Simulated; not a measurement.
Single-point calculation, with input and output: C₆H₄F₂

System: C₆H₄F₂.
Method: B3LYP/6-31G*, RKS.

A bond length was changed on purpose from its optimised value.

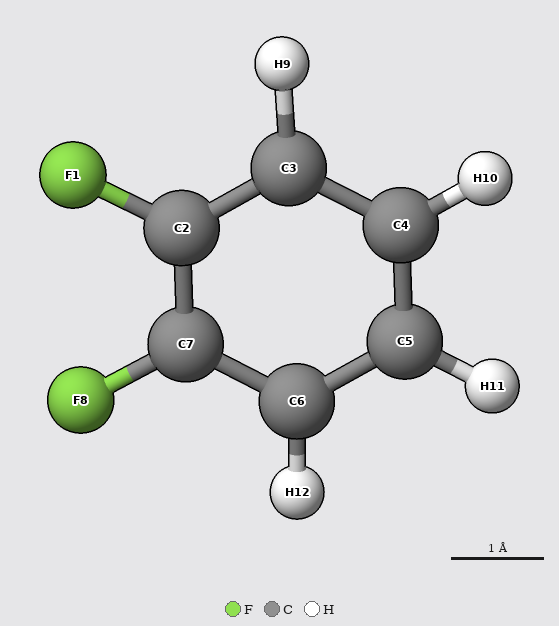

The structure as given in the input (ball-and-stick view, seen at a tilt; atoms are numbered from 1 in the order of the input). Bond lengths as drawn: C–C 1.38 to 1.39 Å, C–F 1.33 Å and C–H 1.08 to 1.25 Å.

Input:
```yaml
crystal:
  periodic: [false, false, false]
  atoms:
    - {symbol: F, position_ang: [0.419402, -1.331528, 2.184314]}
    - {symbol: C, position_ang: [0.170812, -0.680338, 1.049234]}
    - {symbol: C, position_ang: [0.848742, 0.482572, 0.747994]}
    - {symbol: C, position_ang: [0.572292, 1.142892, -0.440666]}
    - {symbol: C, position_ang: [-0.376478, 0.637102, -1.315496]}
    - {symbol: C, position_ang: [-1.056138, -0.533028, -1.008586]}
    - {symbol: C, position_ang: [-0.778198, -1.186368, 0.174034]}
    - {symbol: F, position_ang: [-1.417978, -2.311138, 0.489994]}
    - {symbol: H, position_ang: [1.695040, 0.909930, 1.555870]}
    - {symbol: H, position_ang: [1.102962, 2.056122, -0.679846]}
    - {symbol: H, position_ang: [-0.592508, 1.152172, -2.243316]}
    - {symbol: H, position_ang: [-1.802328, -0.951608, -1.672776]}
basis:
  gaussian: {orbitals: 6-31G_st_-spherical.json}
hamiltonian: {xc: {name: B3LYP}}
accuracy: high
output: {orbitals: {seedname: orbitals}}
```

Run on 1 thread of Intel Xeon (Granite Rapids), 32 GiB of memory available, shared host.

Run as:
```bash
dft run in.yaml --threads 1 --pin off --max-ram 3480MiB --events-out events.jsonl --progress --plain --runs-dir runs
```

Output:
```
Functional definition: B3LYP
  name "B3LYP"
  parameter a0 = 0.2
  parameter ax = 0.72
  parameter ac = 0.81
  exchange = (1 - a0 - ax)*slater_x + ax*b88_x + a0*exact_x
  correlation = (1 - ac)*vwn_rpa_c + ac*lyp_c
2911 factors; integrals over basis functions are off by at most 1.3e-8 eV
mean field evaluation 1: about -11713.4268 eV, gradient 4.9e1 eV
mean field evaluation 2: about -11710.1682 eV, gradient 6.0e1 eV
mean field evaluation 4: about -11719.3393 eV, gradient 3.1e0 eV
mean field evaluation 8: about -11719.6496 eV, gradient 6.5e-1 eV
mean field evaluation 16: about -11719.6503 eV, gradient 2.0e-4 eV
mean field -11719.65032422 eV, -430.6892055509 hartree, gradient 5.2e-8 eV, S^2 0.000000; 0 other end points of the search recorded, 0 dependent functions left out
reference -11719.65035916 eV, -430.6892068347 hartree; 29, 29 occupied and 91, 91 virtual orbitals, 2911 factors
Total energy: -11719.65035916 eV, -430.6892068347 hartree
```

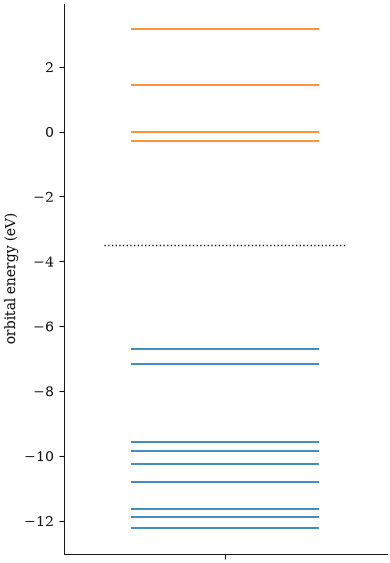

Orbital energies near the frontier; the dotted line parts filled from empty levels, and levels within 0.02 eV of each other stand side by side. Highest filled −6.70 eV, lowest empty −0.28 eV, 6.42 eV apart.

Results in brief:

| quantity | value |
| --- | --- |
| outcome | converged |
| total energy | −430.689207 hartree |
| basis functions | 120 |
| SCF solution under orbital rotations | stable |
| HOMO | −6.70 eV |
| LUMO | −0.28 eV |
| wall time | 9 s |
| peak memory | 0.55 GiB |
